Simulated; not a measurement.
# How the Mo(110) surface relaxes

A slab of four planes of Mo, cut to show its Mo(110) face. The atoms were relaxed with PBE. Deeper planes are drawn paler.

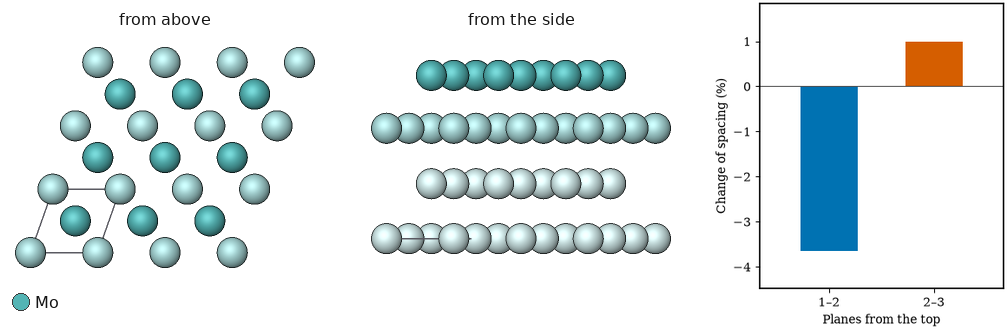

Before relaxing, all planes stood 2.227 Å apart, as in the crystal. The two lowest planes were held in place. The outermost spacing shrinks to 2.146 Å, by 3.6 %, and the one below it grows by 1.0 %. A surface atom has six nearest neighbours, an atom inside the crystal eight. On many metal surfaces this lack draws the outermost plane inward. The slab is thin and keeps the crystal's measured lattice constant in the plane, not the one that PBE would give, so the percentages describe this slab better than a thick crystal.

The run (relaxation of atoms, PBE, Mo, 4 atoms, k-mesh 12×12×1, cutoff 420 eV) took 25 s on 4 threads of Arm Neoverse V1, shared host.
